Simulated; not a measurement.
**SiCN: geometry relaxation (part 1 of 3)**

The run: geometry relaxation of SiCN (slab, 3 atoms in the cell). Method and program: DFT PBE+D3(BJ), scalar-relativistic, plane waves, PAW, spin-polarised.

The input holds or restrains some coordinates. Forces given for the steps count only the free coordinates. Figures and captions count atoms from 1; the log counts them from 0 in places.

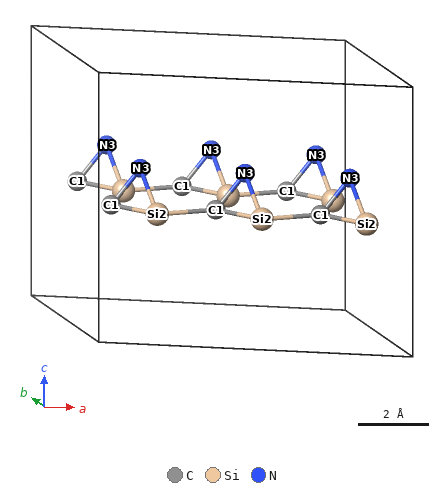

The input geometry (ball-and-stick view of the 3 × 2 repeat of the cell, with the vacuum cut short, seen slightly off an axis; atoms are numbered from 1 in the order of the input). An atom can appear more than once, as a periodic image. Near neighbours in the periodic cell (some may lie outside the picture): C has 1 N at 1.35 Å and 3 Si at 1.78 Å; Si has 3 C at 1.78 Å and 2 N at 1.85 Å; N has 1 C at 1.35 Å and 2 Si at 1.85 Å.

## Input file
```yaml
crystal:
  lattice:
    - [3.0912139997, 0.0, 0.0]
    - [-1.5456069998, 2.6770698523, 0.0]
    - [0.0, 0.0, 15.5]
  atoms:
    - { symbol: C, position: [0.3333333333, 0.6666666667, 0.2580645161] }
    - { symbol: Si, position: [0.6666666667, 0.3333333333, 0.2580645161] }
    - { symbol: "N", position: [0.6666666667, 0.8333333333, 0.3236972552], spin: 3.0 }
basis:
  ecutwfc: 420
kpoints:
  mp_grid: { grid: [9, 9, 1] }
hamiltonian:
  xc: pbe
  dispersion: d3bj
scf:
  occupations: { method: gaussian, width: 0.05 }
output:
  forces: true
  eigenvalues: true
  populations: true
magnetization:
  spin_polarized: true
relax:
  adjacent_minimum: "off"
  f_tol: 0.025
  max_steps: 16
  constraints: [{ sites: [0, 1] }, { sites: [2], fix: xy }]
efield:
  axis: 3
  dipole_correction: true
  ramp_width: 0.04
```

Machine: 1 thread of Intel Xeon (Granite Rapids), 64 GiB of memory available, shared host.

Command:
```bash
dft run input.yaml --threads 1 --pin off --max-ram 3072MiB --backend cpu --events-out ev --progress --plain --runs-dir out
```

## What the program printed
```
Engine: dft, x86_64-unknown-linux-gnu
Pseudopotentials: kind: paw
Pseudopotential: C, paw, valence charge 4, recommended cutoff 420 eV (normal), C.paw
Pseudopotential: Si, paw, valence charge 4, recommended cutoff 420 eV (normal), Si.paw
Pseudopotential: N, paw, valence charge 5, recommended cutoff 420 eV (normal), N.paw
Functional definition: PBE
  parameter kappa = 0.804
  parameter beta = 0.06672455060314922
  exchange = pbe_x(kappa = kappa, mu = beta*pi^2/3)
  correlation = pbe_c(beta = beta)
Crystal: 3 atoms, lattice volume = 128.269 Å³
Basis set: ecut = 420 eV, 2487 PW (Γ), exchange–correlation on 48×48×216 points (8 copies of the dense FFT grid, shifted against one another)
Bands: 12, of which v1, the nominal top of the filled ones, is band 7 counted from 1 (6 counted from 0)
Symmetry: 2 space group operations
k-points: 25 of 81 (time reversal used)
Non-local potential: C, projectors of the file, l = 0: 2, l = 1: 2, l = 2: 1
Non-local potential: Si, projectors of the file, l = 0: 2, l = 1: 2, l = 2: 2
Non-local potential: N, projectors of the file, l = 0: 2, l = 1: 2, l = 2: 1
PAW form: soft (Blöchl's): semilocal exchange-correlation on the pseudo side does not see the compensation charge
PAW one-centre angular grid: C, 110 points (default); XC on 64 Gauss nodes
PAW one-centre angular grid: Si, 110 points (default); XC on 64 Gauss nodes
PAW one-centre angular grid: N, 110 points (default); XC on 64 Gauss nodes
Initial density: superposition of atomic densities (neutral atoms: chi_scale 0, normalization atom)
Starting moments: Σ|m| = 3 μB on 1 of 3 sites
Initial wavefunctions: pseudopotential atomic-orbital guess
Functional: x = pbe(κ = 0.804, μ = 0.2195149727645171), c = pbe(β = 0.06672455060314922)
SCF iter   1: F=—  HF=-1267.725633 eV  |F-HF|=—  |Δ(HF+E_count)|=         —  Δρ=6.67e-2 (↑4.32e-2 ↓6.67e-2)  dr2=8.46e0  dr2_m=2.24e0  M=1.000 μB ∫|m|=1.168 μB  β_m=0.30  ethr=3.10e-3  p=0.000 e·Å  D=7.83e-8 V/Å  ΔV_dip=-0.00 eV  dr2_dipole=1.53e-1  V_vac-E_F(+/−)=8.20/8.20 eV  ⟨swp⟩=8.6  Hψ=5337  notcnv=0
efield: sawtooth ramp at fractional position 0.7709 (placed from the atoms, in the widest stretch of the axis that holds none; the zero of the levels goes with the place), width 0.0400; the density the first Hamiltonian is built on has a dipole p = 0.000 e·Å; the dipole correction subtracts the counter field D = 7.83e-8 V/Å, which shifts the + side's vacuum level by -0.00 eV against the − side's; the planar-averaged density in the ramp window peaks in size at 1.0e-7 e/Å³
preconditioner: auto → none  [insulator: Δε(μ)=0.055 eV  Ē_g=13.550 eV  σ=0.050 eV  W_gap=0.54  n_scr=8 (ndim 8)  ℏωp=10.9 eV  f_vac=0.662  D(μ)=1.35/eV (n_scr^D=6)  ε∞_Penn≈1.6]
SCF iter   2: F=—  HF=-1266.297782 eV  |F-HF|=—  |Δ(HF+E_count)|=    1.43e0  Δρ=3.64e-2 (↑3.44e-2 ↓3.64e-2)  dr2=9.78e-1  dr2_m=1.29e0  M=1.000 μB ∫|m|=1.123 μB  β_m=0.30  ethr=3.10e-3  p=-0.140 e·Å  D=-1.97e-1 V/Å  ΔV_dip=3.05 eV  dr2_dipole=4.95e-2  V_vac-E_F(+/−)=7.48/4.42 eV  ⟨swp⟩=4.6  Hψ=2045  notcnv=0  defer=64  κ⁻¹=1.0e0(r=1)
SCF iter   3: F=—  HF=-1266.542940 eV  |F-HF|=—  |Δ(HF+E_count)|=   2.45e-1  Δρ=3.14e-2 (↑2.35e-2 ↓3.14e-2)  dr2=3.61e-1  dr2_m=8.24e-1  M=0.966 μB ∫|m|=1.057 μB  β_m=0.30  ethr=3.10e-3  p=-0.054 e·Å  D=-7.56e-2 V/Å  ΔV_dip=1.17 eV  dr2_dipole=2.81e-2  V_vac-E_F(+/−)=6.14/4.96 eV  ⟨swp⟩=3.6  Hψ=1616  notcnv=0  defer=64  κ⁻¹=1.7e-1(r=2)
SCF iter   4: F=—  HF=-1266.746857 eV  |F-HF|=—  |Δ(HF+E_count)|=   2.04e-1  Δρ=2.09e-2 (↑2.08e-2 ↓2.09e-2)  dr2=6.15e-2  dr2_m=4.84e-1  M=0.922 μB ∫|m|=0.993 μB  β_m=0.30  ethr=2.78e-3  p=-0.093 e·Å  D=-1.31e-1 V/Å  ΔV_dip=2.03 eV  dr2_dipole=1.97e-7  V_vac-E_F(+/−)=6.21/4.19 eV  ⟨swp⟩=2.8  Hψ=1213  notcnv=0  defer=65  κ⁻¹=5.4e-3(r=3)
SCF iter   5: F=—  HF=-1266.890147 eV  |F-HF|=—  |Δ(HF+E_count)|=   1.43e-1  Δρ=1.63e-2 (↑1.63e-2 ↓1.50e-2)  dr2=7.44e-3  dr2_m=2.85e-1  M=0.901 μB ∫|m|=0.956 μB  β_m=0.30  ethr=4.73e-4  p=-0.096 e·Å  D=-1.35e-1 V/Å  ΔV_dip=2.09 eV  dr2_dipole=8.01e-6  V_vac-E_F(+/−)=6.24/4.15 eV  ⟨swp⟩=3.0  Hψ=1138  notcnv=0  defer=65  κ⁻¹=3.4e-4(r=4)
SCF iter   6: F=—  HF=-1266.971448 eV  |F-HF|=—  |Δ(HF+E_count)|=   8.13e-2  Δρ=1.22e-2 (↑1.20e-2 ↓1.22e-2)  dr2=1.40e-3  dr2_m=1.72e-1  M=0.872 μB ∫|m|=0.918 μB  β_m=0.30  ethr=5.73e-5  p=-0.100 e·Å  D=-1.40e-1 V/Å  ΔV_dip=2.18 eV  dr2_dipole=6.37e-5  V_vac-E_F(+/−)=6.28/4.10 eV  ⟨swp⟩=2.5  Hψ=1139  notcnv=0  defer=65  κ⁻¹=1.2e-4(r=5)
SCF iter   7: F=—  HF=-1267.019473 eV  |F-HF|=—  |Δ(HF+E_count)|=   4.80e-2  Δρ=9.69e-3 (↑9.60e-3 ↓9.69e-3)  dr2=5.57e-4  dr2_m=1.09e-1  M=0.830 μB ∫|m|=0.870 μB  β_m=1.06  ethr=1.08e-5  p=-0.101 e·Å  D=-1.43e-1 V/Å  ΔV_dip=2.22 eV  dr2_dipole=1.16e-5  V_vac-E_F(+/−)=6.30/4.08 eV  ⟨swp⟩=3.1  Hψ=1091  notcnv=0  defer=65
Mixer restart at iter 7: flushing history
spin-set hold released at iteration 7 (site moments contracting): the magnetisation degrees of freedom join the quasi-Newton model from the next iteration; the mixer history was flushed
SCF iter   8: F=—  HF=-1267.078622 eV  |F-HF|=—  |Δ(HF+E_count)|=   5.91e-2  Δρ=2.06e-3 (↑1.83e-3 ↓2.06e-3)  dr2=1.30e-3  dr2_m=4.13e-3  M=0.803 μB ∫|m|=0.824 μB  β_m=1.20  ethr=4.28e-6  p=-0.103 e·Å  D=-1.45e-1 V/Å  ΔV_dip=2.24 eV  dr2_dipole=6.28e-5  V_vac-E_F(+/−)=6.22/3.98 eV  ⟨swp⟩=4.0  Hψ=1677  notcnv=0  defer=66  κ⁻¹=1.0e0(r=1)
density mixer auto → broyden: no gap read (density of states about μ 1.01 of a free-electron gas's, 8 screened modes)
SCF iter   9: F=—  HF=-1267.084674 eV  |F-HF|=—  |Δ(HF+E_count)|=   6.05e-3  Δρ=1.03e-3 (↑1.03e-3 ↓6.60e-4)  dr2=1.02e-3  dr2_m=5.28e-4  M=0.770 μB ∫|m|=0.786 μB  β_m=1.20  ethr=4.28e-6  p=-0.106 e·Å  D=-1.50e-1 V/Å  ΔV_dip=2.32 eV  dr2_dipole=1.06e-4  V_vac-E_F(+/−)=6.25/3.93 eV  ⟨swp⟩=3.4  Hψ=1300  notcnv=0  defer=66  κ⁻¹=5.1e-2(r=2)
SCF iter  10: F=—  HF=-1267.087354 eV  |F-HF|=—  |Δ(HF+E_count)|=   2.68e-3  Δρ=7.26e-4 (↑7.26e-4 ↓5.96e-4)  dr2=3.26e-4  dr2_m=3.26e-4  M=0.750 μB ∫|m|=0.764 μB  β_m=1.20  ethr=4.28e-6  p=-0.104 e·Å  D=-1.46e-1 V/Å  ΔV_dip=2.27 eV  dr2_dipole=6.40e-9  V_vac-E_F(+/−)=6.23/3.96 eV  ⟨swp⟩=2.5  Hψ=938  notcnv=0  defer=66  κ⁻¹=2.6e-3(r=3)
SCF iter  11: F=—  HF=-1267.091267 eV  |F-HF|=—  |Δ(HF+E_count)|=   3.91e-3  Δρ=5.38e-4 (↑5.38e-4 ↓3.74e-4)  dr2=1.53e-4  dr2_m=1.72e-4  M=0.712 μB ∫|m|=0.725 μB  β_m=1.20  ethr=2.51e-6  p=-0.104 e·Å  D=-1.46e-1 V/Å  ΔV_dip=2.27 eV  dr2_dipole=8.24e-6  V_vac-E_F(+/−)=6.23/3.96 eV  ⟨swp⟩=2.0  Hψ=866  notcnv=0  defer=66  κ⁻¹=1.4e-3(r=4)
SCF iter  12: F=—  HF=-1267.094425 eV  |F-HF|=—  |Δ(HF+E_count)|=   3.16e-3  Δρ=2.65e-4 (↑2.65e-4 ↓2.17e-4)  dr2=1.15e-4  dr2_m=2.55e-5  M=0.666 μB ∫|m|=0.677 μB  β_m=1.20  ethr=1.17e-6  p=-0.103 e·Å  D=-1.45e-1 V/Å  ΔV_dip=2.25 eV  dr2_dipole=3.69e-7  V_vac-E_F(+/−)=6.23/3.98 eV  ⟨swp⟩=3.3  Hψ=1135  notcnv=0  defer=65  κ⁻¹=1.4e-4(r=5)
SCF iter  13: F=—  HF=-1267.094148 eV  |F-HF|=—  |Δ(HF+E_count)|=   2.77e-4  Δρ=2.55e-4 (↑2.55e-4 ↓1.73e-4)  dr2=3.51e-5  dr2_m=3.87e-5  M=0.675 μB ∫|m|=0.687 μB  β_m=1.20  ethr=8.84e-7  p=-0.103 e·Å  D=-1.45e-1 V/Å  ΔV_dip=2.25 eV  dr2_dipole=1.14e-6  V_vac-E_F(+/−)=6.23/3.98 eV  ⟨swp⟩=2.4  Hψ=859  notcnv=0  defer=65  κ⁻¹=1.3e-4(r=6)
SCF iter  14: F=—  HF=-1267.095130 eV  |F-HF|=—  |Δ(HF+E_count)|=   9.82e-4  Δρ=9.23e-5 (↑9.23e-5 ↓7.70e-5)  dr2=8.92e-6  dr2_m=3.75e-6  M=0.655 μB ∫|m|=0.665 μB  β_m=1.20  ethr=1.20e-7  p=-0.103 e·Å  D=-1.45e-1 V/Å  ΔV_dip=2.24 eV  dr2_dipole=3.19e-10  V_vac-E_F(+/−)=6.24/4.00 eV  ⟨swp⟩=15.7  Hψ=5146  notcnv=0  κ⁻¹=2.5e-5(r=7)
SCF iter  15: F=—  HF=-1267.095331 eV  |F-HF|=—  |Δ(HF+E_count)|=   2.01e-4  Δρ=5.48e-5 (↑5.48e-5 ↓4.60e-5)  dr2=4.62e-6  dr2_m=1.59e-7  M=0.644 μB ∫|m|=0.654 μB  β_m=1.20  ethr=6.86e-8  p=-0.103 e·Å  D=-1.45e-1 V/Å  ΔV_dip=2.24 eV  dr2_dipole=3.89e-9  V_vac-E_F(+/−)=6.25/4.00 eV  ⟨swp⟩=8.6  Hψ=3572  notcnv=0  κ⁻¹=5.3e-6(r=8)
SCF iter  16: F=-1267.095338 eV  HF=-1267.095337 eV  |F-HF|=8.25e-8  |Δ(HF+E_count)|=   6.22e-6  Δρ=1.82e-5 (↑1.82e-5 ↓1.52e-5)  dr2=4.45e-7  dr2_m=1.55e-8  M=0.643 μB ∫|m|=0.654 μB  ethr=3.55e-8  p=-0.103 e·Å  D=-1.45e-1 V/Å  ΔV_dip=2.24 eV  dr2_dipole=5.55e-11  V_vac-E_F(+/−)=6.25/4.00 eV  ⟨swp⟩=6.4  Hψ=2838  notcnv=0
SCF 1 converged in 16 iterations: F = -1267.095338 eV  dr2 = 4.45e-7
  greatest PAW one-centre occupation: 0.823 electrons in one spin orbital (limit 2), on the N atom at site 2 (counted from 0), in its partial waves of l = 0
relax step   1: F+E_penalty+E_count = -1267.09533753 eV  Δ(F+E_penalty+E_count) = +0.000e0 eV  max|allowed force component| = 3.103e0 eV/Å  Δτ_max = 0.0000 Å  (16 SCF iters, dr2 threshold 1.56e-5 eV, accepted)
Initial density: handed on by an earlier stage of this run
Starting moments: Σ|m| = 3 μB on 1 of 3 sites; this step starts from the density that it was given
Initial wavefunctions: those handed on with the density
iter 1 solved again at ethr=1.38e-4 eV; its pass at ethr=3.10e-3 eV (dr2=1.79e-2 eV) is discarded
SCF iter   1: F=—  HF=-1267.188631 eV  |F-HF|=—  |Δ(HF+E_count)|=         —  Δρ=5.14e-3 (↑3.10e-3 ↓5.14e-3)  dr2=1.76e-2  dr2_m=1.58e-2  M=0.645 μB ∫|m|=0.659 μB  β_m=1.20  ethr=1.38e-4  p=-0.103 e·Å  D=-1.45e-1 V/Å  ΔV_dip=2.24 eV  dr2_dipole=1.57e-4  V_vac-E_F(+/−)=6.28/4.03 eV  ⟨swp⟩=1.5  Hψ=3015  notcnv=0  defer=64
efield: sawtooth ramp at fractional position 0.7709 (handed on by an earlier solve), width 0.0400; the density the first Hamiltonian is built on has a dipole p = -0.103 e·Å; the dipole correction subtracts the counter field D = -1.45e-1 V/Å, which shifts the + side's vacuum level by +2.24 eV against the − side's; the planar-averaged density in the ramp window peaks in size at 6.6e-7 e/Å³
preconditioner: auto → LDOS  [metal: Δε(μ)=0.017 eV  Ē_g=13.626 eV  σ=0.050 eV  W_gap=0.19  n_scr=8 (ndim 8)  ℏωp=11.8 eV  f_vac=0.685  D(μ)=2.13/eV (n_scr^D=8)]
spin=Collinear: LDOS preconditioning applied to the charge; magnetization (m = ρ↑ − ρ↓) channel mixes plain (no charge-response kernel on spin).
SCF iter   2: F=—  HF=-1267.201480 eV  |F-HF|=—  |Δ(HF+E_count)|=   1.28e-2  Δρ=1.47e-3 (↑1.47e-3 ↓1.43e-3)  dr2=7.82e-3  dr2_m=1.52e-4  M=0.631 μB ∫|m|=0.642 μB  β_m=0.32  ethr=1.35e-4  p=-0.105 e·Å  D=-1.48e-1 V/Å  ΔV_dip=2.29 eV  dr2_dipole=1.03e-4  V_vac-E_F(+/−)=6.32/4.03 eV  ⟨swp⟩=2.9  Hψ=1093  notcnv=0  defer=64
density mixer auto → msr1: a metal under ldos (density of states about μ 1.13 of a free-electron gas's, 8 screened modes)
SCF iter   3: F=—  HF=-1267.199248 eV  |F-HF|=—  |Δ(HF+E_count)|=   2.23e-3  Δρ=1.11e-3 (↑1.11e-3 ↓7.86e-4)  dr2=2.70e-3  dr2_m=3.19e-4  M=0.630 μB ∫|m|=0.641 μB  β_m=0.56  ethr=6.02e-5  p=-0.107 e·Å  D=-1.51e-1 V/Å  ΔV_dip=2.33 eV  dr2_dipole=3.18e-5  V_vac-E_F(+/−)=6.37/4.03 eV  ⟨swp⟩=1.8  Hψ=746  notcnv=0  defer=64
SCF iter   4: F=—  HF=-1267.198865 eV  |F-HF|=—  |Δ(HF+E_count)|=   3.83e-4  Δρ=2.43e-4 (↑2.02e-4 ↓2.43e-4)  dr2=2.50e-4  dr2_m=3.05e-6  M=0.634 μB ∫|m|=0.645 μB  β_m=0.73  ethr=2.08e-5  p=-0.110 e·Å  D=-1.56e-1 V/Å  ΔV_dip=2.41 eV  dr2_dipole=3.95e-7  V_vac-E_F(+/−)=6.43/4.02 eV  ⟨swp⟩=2.6  Hψ=950  notcnv=0  defer=64
SCF iter   5: F=—  HF=-1267.198933 eV  |F-HF|=—  |Δ(HF+E_count)|=   6.79e-5  Δρ=1.25e-4 (↑8.02e-5 ↓1.25e-4)  dr2=5.92e-5  dr2_m=1.85e-6  M=0.636 μB ∫|m|=0.647 μB  β_m=0.75  ethr=7.69e-7  p=-0.112 e·Å  D=-1.58e-1 V/Å  ΔV_dip=2.44 eV  dr2_dipole=1.03e-6  V_vac-E_F(+/−)=6.46/4.01 eV  ⟨swp⟩=11.8  Hψ=4559  notcnv=0
iter 6 did not close the SCF: its close was put off for a magnetic moment that had not settled (scf_convergence_deferred on its scf_iter line)
SCF iter   6: F=-1267.198932 eV  HF=-1267.198943 eV  |F-HF|=1.10e-5  |Δ(HF+E_count)|=   1.04e-5  Δρ=6.06e-5 (↑4.30e-5 ↓6.06e-5)  dr2=1.60e-5  dr2_m=1.55e-6  M=0.637 μB ∫|m|=0.648 μB  β_m=0.87  ethr=4.56e-7  p=-0.112 e·Å  D=-1.58e-1 V/Å  ΔV_dip=2.46 eV  dr2_dipole=2.07e-6  V_vac-E_F(+/−)=6.47/4.01 eV  ⟨swp⟩=9.2  Hψ=3364  notcnv=0
iter 7 did not close the SCF: its close was put off for a magnetic moment that had not settled (scf_convergence_deferred on its scf_iter line)
SCF iter   7: F=-1267.198946 eV  HF=-1267.198947 eV  |F-HF|=1.30e-6  |Δ(HF+E_count)|=   3.99e-6  Δρ=3.45e-5 (↑3.45e-5 ↓3.38e-5)  dr2=3.11e-6  dr2_m=9.82e-7  M=0.640 μB ∫|m|=0.651 μB  β_m=0.94  ethr=1.23e-7  p=-0.112 e·Å  D=-1.58e-1 V/Å  ΔV_dip=2.46 eV  dr2_dipole=2.78e-7  V_vac-E_F(+/−)=6.47/4.01 eV  ⟨swp⟩=6.9  Hψ=3132  notcnv=0
iter 8 did not close the SCF: its close was put off for a magnetic moment that had not settled (scf_convergence_deferred on its scf_iter line)
SCF iter   8: F=-1267.198950 eV  HF=-1267.198949 eV  |F-HF|=5.26e-7  |Δ(HF+E_count)|=   1.85e-6  Δρ=2.40e-5 (↑2.40e-5 ↓2.01e-5)  dr2=2.18e-7  dr2_m=5.17e-7  M=0.642 μB ∫|m|=0.653 μB  β_m=0.97  ethr=2.40e-8  p=-0.112 e·Å  D=-1.58e-1 V/Å  ΔV_dip=2.45 eV  dr2_dipole=8.93e-9  V_vac-E_F(+/−)=6.46/4.01 eV  ⟨swp⟩=5.2  Hψ=2852  notcnv=0
SCF iter   9: F=-1267.198951 eV  HF=-1267.198950 eV  |F-HF|=1.27e-7  |Δ(HF+E_count)|=   1.21e-6  Δρ=1.69e-5 (↑1.69e-5 ↓1.53e-5)  dr2=1.27e-7  dr2_m=2.92e-7  M=0.644 μB ∫|m|=0.655 μB  ethr=1.67e-9  p=-0.112 e·Å  D=-1.58e-1 V/Å  ΔV_dip=2.45 eV  dr2_dipole=2.36e-8  V_vac-E_F(+/−)=6.46/4.01 eV  ⟨swp⟩=4.5  Hψ=2882  notcnv=0
SCF 2 converged in 9 iterations: F = -1267.198951 eV  dr2 = 1.27e-7
  greatest PAW one-centre occupation: 0.824 electrons in one spin orbital (limit 2), on the N atom at site 2 (counted from 0), in its partial waves of l = 0
relax step   2: F+E_penalty+E_count = -1267.19895054 eV  Δ(F+E_penalty+E_count) = -1.036e-1 eV  max|allowed force component| = 1.971e0 eV/Å  Δτ_max = 0.0411 Å  (9 SCF iters, dr2 threshold 1.00e-4 eV, accepted)
iter 1 solved again at ethr=4.41e-4 eV; its pass at ethr=3.10e-3 eV (dr2=5.73e-2 eV) is discarded
```

The PBE+D3(BJ) relaxation behind this (3 atoms in its input) needed 37 s of wall time on one thread of Intel Xeon 6975P-C (Granite Rapids). The machine was shared with other jobs. The program was a development build.
